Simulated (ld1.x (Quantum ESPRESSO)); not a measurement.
# A TM potential for hafnium, from input to tests

Task: generate the file, and judge it by its errors in other configurations, its logarithmic derivatives, its ghosts and its cutoff.

The numbers are computed with ld1.x (Quantum ESPRESSO) 7.5 (LDA (PZ), scalar-relativistic, spin-unpolarised reference atom).

### Step 1. Settings

Typed settings, in words:

```
element                 : hafnium (Hf, Z = 72)
type                    : norm-conserving Troullier–Martins (Kleinman–Bylander form)
frozen core             : [Xe] 4f14
valence charge          : 4
reference configuration : 5d2 6s1.5 6p0 (charge +0.5)
partial waves           : 6s (bound): rc 2.15 bohr; 6p (bound, empty): rc 3.10 bohr; 5d (bound): rc 2.10 bohr
local potential         : the d channel
core correction         : Bessel-smoothed model core inside 2.20 bohr
```

### Step 2. Generation

Input file Hf.in:

```
 &input
   title='Hf', zed=72., rel=1, dft='PZ', iswitch=3,
   config='[Xe] 4f14 5d2 6s1.5 6p0',
   nld=3, rlderiv=3.35, eminld=-3.0, emaxld=5.0, deld=0.02
 /
 &inputp
   pseudotype=2, tm=.true., lloc=2,
   nlcc=.true., new_core_ps=.true., rcore=2.20,
   file_pseudopw='Hf.UPF', file_wfcaegen='ae.wfc', file_wfcncgen='nc.wfc', file_beta='beta', file_chi='chi'
 /
3
6S  1  0   1.50   0.00  2.15  2.15  0.0
6P  2  1   0.00   0.00  3.10  3.10  0.0
5D  3  2   2.00   0.00  2.10  2.10  0.0
 &test
   configts(1)='5d2 6s1.5 6p0'
 /
```

The run is started by

```sh
$ ld1.x < Hf.in > Hf.out
```

The output, Hf.out (without the banner and most projector matrices):

```text
     Program LD1 v.7.5
     --------------------------- All-electron run ----------------------------

     Hf
     scalar relativistic calculation

     atomic number is 72.00
     dft =PZ   lsd =0 sic =0 latt =0  beta=0.20 tr2=1.0E-14
     Exchange-correlation= PZ
                           (   1   1   0   0   0   0   0)
     mesh =1271 r(mesh) =  99.31870 a.u. xmin = -7.00 dx = 0.01250
     1 Ry =  13.60569312 eV, c = 137.03599908

     n l     nl                  e(Ry)          e(Ha)          e(eV)
     1 0     1S 1( 2.00)     -4794.7255     -2397.3628    -65235.5643
     2 0     2S 1( 2.00)      -820.2769      -410.1384    -11160.4353
     2 1     2P 1( 6.00)      -720.5544      -360.2772     -9803.6417
     3 0     3S 1( 2.00)      -187.0515       -93.5258     -2544.9659
     3 1     3P 1( 6.00)      -157.2650       -78.6325     -2139.6994
     4 0     4S 1( 2.00)       -37.8314       -18.9157      -514.7226
     4 1     4P 1( 6.00)       -28.0548       -14.0274      -381.7046
     3 2     3D 1(10.00)      -121.9505       -60.9752     -1659.2206
     5 0     5S 1( 2.00)        -5.1827        -2.5913       -70.5138
     5 1     5P 1( 6.00)        -2.8708        -1.4354       -39.0589
     4 2     4D 1(10.00)       -15.4210        -7.7105      -209.8136
     4 3     4F 1(14.00)        -1.4978        -0.7489       -20.3790
     5 2     5D 1( 2.00)        -0.4439        -0.2219        -6.0391
     6 0     6S 1( 1.50)        -0.6004        -0.3002        -8.1690
     6 1     6P 1( 0.00)        -0.2858        -0.1429        -3.8882

     final scf error:  8.8E-15 reached in  29 iterations

     Etot =  -30138.163246 Ry,  -15069.081623 Ha, -410050.600421 eV

     Ekin =   33018.262413 Ry,   16509.131207 Ha,  449236.345848 eV
     Encl =  -74353.929758 Ry,  -37176.964879 Ha,-1011636.750774 eV
     Eh   =   11794.480037 Ry,    5897.240019 Ha,  160472.075935 eV
     Exc  =    -596.975939 Ry,    -298.487970 Ha,   -8122.271429 eV

     normalization and overlap integrals

     s(1S/1S) =  1.000000  <r> =   0.0190  <r2> =    0.0005  r(max) =   0.0120
     s(2S/2S) =  1.000000  <r> =   0.0804  <r2> =    0.0076  r(max) =   0.0679
     s(2P/2P) =  1.000000  <r> =   0.0717  <r2> =    0.0063  r(max) =   0.0556
     s(3S/3S) =  1.000000  <r> =   0.2088  <r2> =    0.0499  r(max) =   0.1917
     s(3P/3P) =  1.000000  <r> =   0.2087  <r2> =    0.0505  r(max) =   0.1893
     s(4S/4S) =  1.000000  <r> =   0.4685  <r2> =    0.2479  r(max) =   0.4375
     s(4P/4P) =  1.000000  <r> =   0.4979  <r2> =    0.2822  r(max) =   0.4599
     s(3D/3D) =  1.000000  <r> =   0.1890  <r2> =    0.0419  r(max) =   0.1550
     s(5S/5S) =  1.000000  <r> =   1.1344  <r2> =    1.4491  r(max) =   1.0109
     s(5P/5P) =  1.000000  <r> =   1.3428  <r2> =    2.0528  r(max) =   1.1599
     s(4D/4D) =  1.000000  <r> =   0.5354  <r2> =    0.3327  r(max) =   0.4716
     s(4F/4F) =  1.000000  <r> =   0.6772  <r2> =    0.5951  r(max) =   0.4542
     s(5D/5D) =  1.000000  <r> =   2.3670  <r2> =    6.8482  r(max) =   1.6876
     s(6S/6S) =  1.000000  <r> =   3.2902  <r2> =   12.2575  r(max) =   2.8175
     s(6P/6P) =  1.000000  <r> =   4.4744  <r2> =   22.8107  r(max) =   3.8032

     ------------------------ End of All-electron run ------------------------

     --------------------- Generating NC pseudopotential ---------------------

      Generating local pot.: lloc=2, matching radius rcloc =   2.1000

      Computing core charge for nlcc:

       r > 2.22 : true rho core
      Core charge pseudized with two Bessel functions
      Integrated core pseudo-charge :   8.48

      Wfc   6S  rcut= 2.167  Using Troullier-Martins method

      Wfc   6P  rcut= 3.075  Using Troullier-Martins method

     ------------------- End of pseudopotential generation -------------------

     [... the all-electron block is printed once more ...]


     Computing logarithmic derivative in   3.33544
     Computing logarithmic derivative in   3.33544
     Computing the partial wave expansion
     R is outside the sphere for l=    0 j= 0.00
     R is outside the sphere for l=    1 j= 0.00
       no projector for channel:   2

     ---------------------- Testing the pseudopotential ----------------------

     Hf
     scalar relativistic calculation

     atomic number is 72.00   valence charge is  4.00
     dft =PZ   lsd =0 sic =0 latt =0  beta=0.20 tr2=1.0E-14
     mesh =1271 r(mesh) =  99.31870 xmin = -7.00 dx = 0.01250

     n l     nl             e AE (Ry)        e PS (Ry)    De AE-PS (Ry)
     3 2     5D   1( 2.00)       -0.44386       -0.44386       -0.00000
     1 0     6S   1( 1.50)       -0.60041       -0.60041       -0.00000
     2 1     6P   1( 0.00)       -0.28578       -0.28578       -0.00000

     eps = 2.4E-17  iter =  6

     Etot =  -30138.163246 Ry,  -15069.081623 Ha, -410050.600421 eV
     Etotps =   -14.978817 Ry,      -7.489409 Ha,    -203.797189 eV

     Ekin =       5.263601 Ry,       2.631801 Ha,      71.614945 eV
     Encl =     -13.153902 Ry,      -6.576951 Ha,    -178.967959 eV
     Ehrt =       4.009666 Ry,       2.004833 Ha,      54.554291 eV
     Ecxc =     -11.798824 Ry,      -5.899412 Ha,    -160.531185 eV
     (Ecc =      -9.411429 Ry,      -4.705714 Ha,    -128.049011 eV)
     Epseu=       0.700642 Ry,       0.350321 Ha,       9.532718 eV

     ---------------------- End of pseudopotential test ----------------------
```

Wall time 1.8 s (1 thread, shared host). This counts the later configuration tests of the new file too.

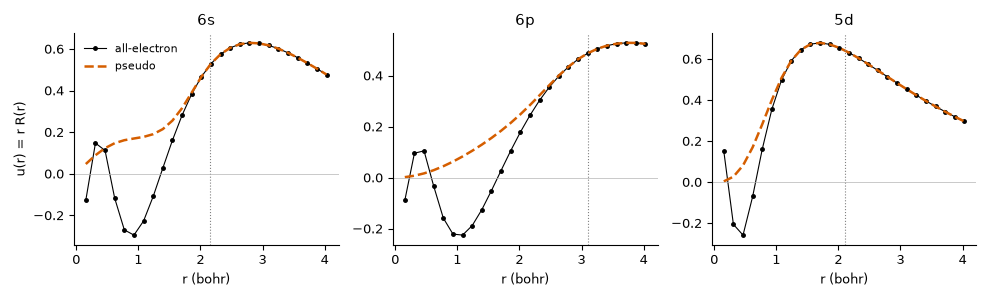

All-electron and pseudo partial waves (6s, 6p, 5d), with the matching radii dotted. The curves join 26 sampled radii, too few to resolve the innermost nodes.

### Step 3. Testing the new file in other configurations

Input file Hf.test.in:

```
 &input
   title='Hf', zed=72., rel=1, dft='PZ', iswitch=2,
   config='[Xe] 4f14 5d2 6s1.5 6p0'
 /
 &test
   file_pseudo='Hf.UPF', nconf=10,
   configts(1)='5d2 6s1.5 6p0',
   configts(2)='5d2 6s2 6p0',
   configts(3)='5d2 6s1 6p0',
   configts(4)='5d2 6s0 6p0',
   configts(5)='5d2 6s1 6p1',
   configts(6)='5d1 6s2 6p0',
   configts(7)='5d3 6s1 6p0',
   configts(8)='5d2.5 6s1.5 6p0',
   configts(9)='5d2 6s1.5 6p0', lsdts(9)=1,
   configts(10)='5d2 6s2 6p0', lsdts(10)=1
 /
```

The run is started by

```sh
$ ld1.x < Hf.test.in > Hf.test.out
```

Hf.test.out, the pseudopotential blocks, each with the warnings that came before it:

```text
     ---------------------- Testing the pseudopotential ----------------------

     Hf
     scalar relativistic calculation

     atomic number is 72.00   valence charge is  4.00
     dft =PZ   lsd =0 sic =0 latt =0  beta=0.20 tr2=1.0E-14
     mesh =1271 r(mesh) =  99.31870 xmin = -7.00 dx = 0.01250

     n l     nl             e AE (Ry)        e PS (Ry)    De AE-PS (Ry)
     3 2     5D   1( 2.00)       -0.44386       -0.44386       -0.00000
     1 0     6S   1( 1.50)       -0.60041       -0.60041       -0.00000
     2 1     6P   1( 0.00)       -0.28578       -0.28578       -0.00000

     eps = 1.2E-17  iter =  6

     Etot =  -30138.163246 Ry,  -15069.081623 Ha, -410050.600421 eV
     Etotps =   -14.978817 Ry,      -7.489409 Ha,    -203.797189 eV

     Ekin =       5.263601 Ry,       2.631801 Ha,      71.614945 eV
     Encl =     -13.153902 Ry,      -6.576951 Ha,    -178.967958 eV
     Ehrt =       4.009666 Ry,       2.004833 Ha,      54.554291 eV
     Ecxc =     -11.798824 Ry,      -5.899412 Ha,    -160.531185 eV
     (Ecc =      -9.411429 Ry,      -4.705714 Ha,    -128.049011 eV)
     Epseu=       0.700642 Ry,       0.350321 Ha,       9.532718 eV

     ---------------------- End of pseudopotential test ----------------------

     ---------------------- Testing the pseudopotential ----------------------

     Hf
     [...]
     n l     nl             e AE (Ry)        e PS (Ry)    De AE-PS (Ry)
     3 2     5D   1( 2.00)       -0.21114       -0.21102       -0.00012
     1 0     6S   1( 2.00)       -0.38723       -0.38706       -0.00017
     2 1     6P   1( 0.00)       -0.10797       -0.10764       -0.00033

     eps = 1.5E-15  iter = 15

     Etot =  -30138.409397 Ry,  -15069.204699 Ha, -410053.949474 eV
     Etotps =   -15.225002 Ry,      -7.612501 Ha,    -207.146709 eV
     dEtot_ae =      -0.246151 Ry
     dEtot_ps =      -0.246185 Ry,   Delta E=       0.000034 Ry

     [...]
     ---------------------- End of pseudopotential test ----------------------

     Warning: n=2, l=1 expected 0 nodes, found 1
     ---------------------- Testing the pseudopotential ----------------------

     Hf
     [...]
     n l     nl             e AE (Ry)        e PS (Ry)    De AE-PS (Ry)
     3 2     5D   1( 2.00)       -0.69706       -0.69774        0.00068
     1 0     6S   1( 1.00)       -0.82771       -0.82810        0.00039
     2 1     6P   1( 0.00)       -0.47939       -0.47939        0.00000

     eps = 2.8E-15  iter =  4

     Etot =  -30137.806834 Ry,  -15068.903417 Ha, -410045.751188 eV
     Etotps =   -14.622211 Ry,      -7.311105 Ha,    -198.945309 eV
     dEtot_ae =       0.356412 Ry
     dEtot_ps =       0.356607 Ry,   Delta E=      -0.000195 Ry

     [...]
     ---------------------- End of pseudopotential test ----------------------

     ---------------------- Testing the pseudopotential ----------------------

     Hf
     [...]
     n l     nl             e AE (Ry)        e PS (Ry)    De AE-PS (Ry)
     3 2     5D   1( 2.00)       -1.25073       -1.25524        0.00452
     1 0     6S   1( 0.00)       -1.30828       -1.31084        0.00256
     2 1     6P   1( 0.00)       -0.89133       -1.09141        0.20009  !

     eps = 3.9E-17  iter =  7

     Etot =  -30136.740928 Ry,  -15068.370464 Ha, -410031.248794 eV
     Etotps =   -13.554691 Ry,      -6.777345 Ha,    -184.420960 eV
     dEtot_ae =       1.422318 Ry
     dEtot_ps =       1.424127 Ry,   Delta E=      -0.001808 Ry

     [...]
     ---------------------- End of pseudopotential test ----------------------

     ---------------------- Testing the pseudopotential ----------------------

     Hf
     [...]
     n l     nl             e AE (Ry)        e PS (Ry)    De AE-PS (Ry)
     3 2     5D   1( 2.00)       -0.30062       -0.30278        0.00216
     1 0     6S   1( 1.00)       -0.45556       -0.45572        0.00016
     2 1     6P   1( 1.00)       -0.15873       -0.15838       -0.00035

     eps = 2.5E-16  iter =  8

     Etot =  -30138.121811 Ry,  -15069.060906 Ha, -410050.036665 eV
     Etotps =   -14.937135 Ry,      -7.468568 Ha,    -203.230079 eV
     dEtot_ae =       0.041435 Ry
     dEtot_ps =       0.041682 Ry,   Delta E=      -0.000247 Ry

     [...]
     ---------------------- End of pseudopotential test ----------------------

     ---------------------- Testing the pseudopotential ----------------------

     Hf
     [...]
     n l     nl             e AE (Ry)        e PS (Ry)    De AE-PS (Ry)
     3 2     5D   1( 1.00)       -0.80474       -0.81900        0.01426  !
     1 0     6S   1( 2.00)       -0.88869       -0.89147        0.00279
     2 1     6P   1( 0.00)       -0.51785       -0.51785        0.00000

     eps = 4.7E-15  iter =  7

     Etot =  -30137.914757 Ry,  -15068.957379 Ha, -410047.219552 eV
     Etotps =   -14.725136 Ry,      -7.362568 Ha,    -200.345683 eV
     dEtot_ae =       0.248489 Ry
     dEtot_ps =       0.253681 Ry,   Delta E=      -0.005192 Ry

     [...]
     ---------------------- End of pseudopotential test ----------------------

     ---------------------- Testing the pseudopotential ----------------------

     Hf
     [...]
     n l     nl             e AE (Ry)        e PS (Ry)    De AE-PS (Ry)
     3 2     5D   1( 3.00)       -0.15846       -0.15666       -0.00180
     1 0     6S   1( 1.00)       -0.36117       -0.36232        0.00115
     2 1     6P   1( 0.00)       -0.10005       -0.09939       -0.00066

     eps = 5.1E-15  iter =  9

     Etot =  -30138.219329 Ry,  -15069.109664 Ha, -410051.363460 eV
     Etotps =   -15.032919 Ry,      -7.516459 Ha,    -204.533283 eV
     dEtot_ae =      -0.056082 Ry
     dEtot_ps =      -0.054102 Ry,   Delta E=      -0.001980 Ry

     [...]
     ---------------------- End of pseudopotential test ----------------------

     ---------------------- Testing the pseudopotential ----------------------

     Hf
     [...]
     n l     nl             e AE (Ry)        e PS (Ry)    De AE-PS (Ry)
     3 2     5D   1( 2.50)       -0.18180       -0.18019       -0.00161
     1 0     6S   1( 1.50)       -0.37259       -0.37288        0.00029
     2 1     6P   1( 0.00)       -0.10298       -0.10295       -0.00004

     eps = 8.4E-17  iter =  7

     Etot =  -30138.317677 Ry,  -15069.158838 Ha, -410052.701556 eV
     Etotps =   -15.132653 Ry,      -7.566327 Ha,    -205.890238 eV
     dEtot_ae =      -0.154431 Ry
     dEtot_ps =      -0.153836 Ry,   Delta E=      -0.000594 Ry

     [...]
     ---------------------- End of pseudopotential test ----------------------

     ---------------------- Testing the pseudopotential ----------------------

     Hf
     [...]
     n l     nl             e AE (Ry)        e PS (Ry)    De AE-PS (Ry)
     3 2     5D   1( 2.00)       -0.47647       -0.47738        0.00090
     1 0     6S   1( 1.00)       -0.63016       -0.63017        0.00001
     2 1     6P   1( 0.00)       -0.30353       -0.30413        0.00060
     3 2     5D   2( 0.00)       -0.39077       -0.38765       -0.00313
     1 0     6S   2( 0.50)       -0.55237       -0.55141       -0.00096
     2 1     6P   2( 0.00)       -0.25667       -0.25559       -0.00108

     eps = 2.0E-17  iter =  7

     Etot =  -30138.214910 Ry,  -15069.107455 Ha, -410051.303343 eV
     Etotps =   -15.032699 Ry,      -7.516350 Ha,    -204.530293 eV
     dEtot_ae =      -0.051664 Ry
     dEtot_ps =      -0.053882 Ry,   Delta E=       0.002218 Ry

     [...]
     ---------------------- End of pseudopotential test ----------------------

     ---------------------- Testing the pseudopotential ----------------------

     Hf
     [...]
     n l     nl             e AE (Ry)        e PS (Ry)    De AE-PS (Ry)
     3 2     5D   1( 2.00)       -0.23595       -0.23646        0.00051
     1 0     6S   1( 1.00)       -0.40699       -0.40695       -0.00004
     2 1     6P   1( 0.00)       -0.11727       -0.11748        0.00021
     3 2     5D   2( 0.00)       -0.17093       -0.16809       -0.00284
     1 0     6S   2( 1.00)       -0.35673       -0.35566       -0.00107
     2 1     6P   2( 0.00)       -0.09352       -0.09231       -0.00121

     eps = 1.3E-15  iter =  7

     Etot =  -30138.441789 Ry,  -15069.220895 Ha, -410054.390187 eV
     Etotps =   -15.259139 Ry,      -7.629569 Ha,    -207.611162 eV
     dEtot_ae =      -0.278543 Ry
     dEtot_ps =      -0.280322 Ry,   Delta E=       0.001779 Ry

     [...]
     ---------------------- End of pseudopotential test ----------------------
```

Excitation and ionisation energies from 5d2 6s1.5 6p0, with the error of the potential. Spin-polarised rows fill open shells by Hund's rule and count from the unpolarised reference. A star marks tests that logged a warning.

| valence configuration | charge | ΔE all-electron (eV) | error AE − PS (meV) |
| --- | --- | --- | --- |
| 5d2 6s2 6p0 | 0 | -3.349 | +0.5 |
| 5d2 6s1 6p0 * | +1 | 4.849 | -2.7 |
| 5d2 6s0 6p0 | +2 | 19.352 | -25 |
| 5d2 6s1 6p1 | 0 | 0.564 | -3.4 |
| 5d1 6s2 6p0 | +1 | 3.381 | -71 |
| 5d3 6s1 6p0 | 0 | -0.763 | -27 |
| 5d2.5 6s1.5 6p0 | 0 | -2.101 | -8.1 |
| 5d2 6s1.5 6p0 (spin-polarised) | +0.5 | -0.703 | +30 |
| 5d2 6s2 6p0 (spin-polarised) | 0 | -3.790 | +24 |

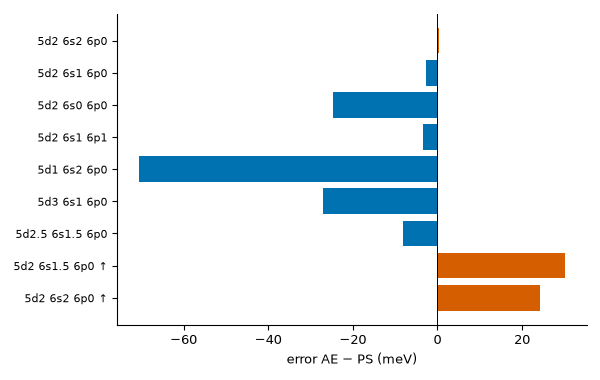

Error of the potential in each test configuration; ↑ marks spin-polarised tests.

### Step 4. Does it scatter like the atom?

Taken from the files of the generation run. The phase is arctan(r·u′/u) with u = r·R, unwrapped, with energies in Ry. A pole is an energy at which the radial function vanishes at the test radius. The pseudo phase is shifted by a multiple of π to meet the all-electron one at the reference energy. Levels narrower than the energy grid can be missing from the poles. Where the grid stepped over a known ghost or core level, its pole and its step of π were put in at the level's energy. The last column is the largest difference on the grid between −1 and +1 Ry.

```tsv
channel	radius (bohr)	reference (Ry)	poles AE	poles PS	window around the reference with phases within 0.05 rad (Ry)	largest difference near zero (rad)
s	3.33	-0.60	0.49	-2.49, 0.50, 4.70	-2.4 to 2.2	0.002
p	3.33	-0.29	-2.85, 1.57	-0.57, 1.63	-0.5 to 3.1	3.109
d	3.33	-0.44	-0.14, 3.56	-0.14, 3.52	the whole range	0.003
```

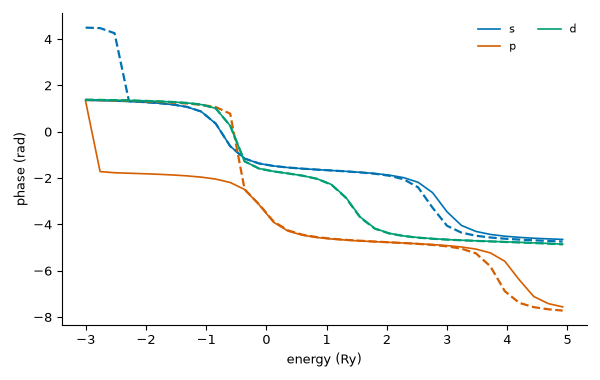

All-electron (solid) and pseudo (dashed) phases against energy.

### Step 5. Plane-wave convergence, by spherical Bessel functions

A separate test, outside the generator: the pseudo-atom's Hamiltonian at the reference potential is diagonalised in spherical Bessel functions j_l(qr) that vanish at 20 bohr, with q² up to the cutoff.

All-electron valence levels (Ry): 6s -0.6004, 6p -0.2858, 5d -0.4439. The lowest levels of each channel (Ry) by cutoff; the last column sums, over occupied levels, occupation times the distance from the level at 400 Ry. A positive value at high cutoff is not a bound level.

| cutoff (Ry) | s #1 | s #2 | p #1 | p #2 | d #1 | f #1 | Σ f·Δε (mRy) |
| --- | --- | --- | --- | --- | --- | --- | --- |
| 8 | -1.2621 | -0.5283 | -0.2856 | -0.0418 | -0.2981 | 0.0264 | 399.7 |
| 12 | -2.1843 | -0.5907 | -0.2857 | -0.2730 | -0.3817 | 0.0264 | 139.0 |
| 18 | -2.4864 | -0.5984 | -0.5265 | -0.2857 | -0.4322 | 0.0264 | 26.3 |
| 25 | -2.4985 | -0.5989 | -0.5653 | -0.2858 | -0.4422 | 0.0264 | 5.6 |
| 35 | -2.5004 | -0.5999 | -0.5697 | -0.2858 | -0.4438 | 0.0264 | 0.8 |
| 45 | -2.5006 | -0.6001 | -0.5699 | -0.2858 | -0.4438 | 0.0264 | 0.5 |
| 400 | -2.5013 | -0.6004 | -0.5701 | -0.2858 | -0.4439 | 0.0264 | 0.0 |

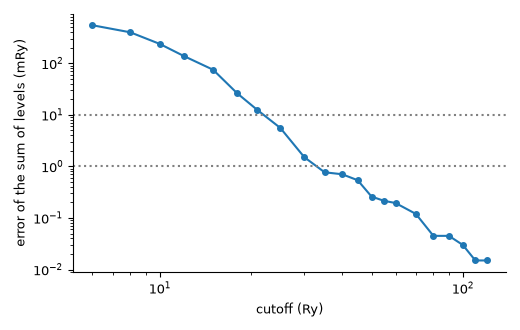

Occupation-weighted error of the valence levels against the cutoff; the dotted lines mark 10 and 1 mRy.

The sum stays within 10 mRy from 25 Ry and within 1 mRy from 35 Ry. The sum leaves out empty levels, which can need more. Ghost test: ghost states, bound below the all-electron valence or empty levels of the same l: s at -34.0 eV, p at -7.8 eV.

### Step 6. Summary of results

| quantity | value |
| --- | --- |
| cutoffs for 10 and 1 mRy, occupied levels | 25 Ry and 35 Ry |
| bound ghosts | s at -34.03 eV, p at -7.76 eV |
| largest test error (AE − PS), unpolarised tests | -71 meV, for 5d1 6s2 6p0 |
| largest phase difference near zero energy, channels read | 3.109 rad |

What this shows: It has a bound ghost (s, p), a state that the atom doesn't have, and that rules the file out. By total energies transferability is fair: the largest error is 71 meV on 3.4 eV, for 5d1 6s2 6p0. The potential is soft on the atom at that tolerance: the looser tolerance needs 25 Ry. Near zero energy the largest phase difference among the channels read is 3.11 rad, in the p channel. A step near π is an extra or missing state, not a misfit of shape. The pseudo curves have poles with no partner nearby in the atom's: s at -2.49 Ry, p at -0.57 Ry. These are tests on the free atom; a crystal test is still owed.
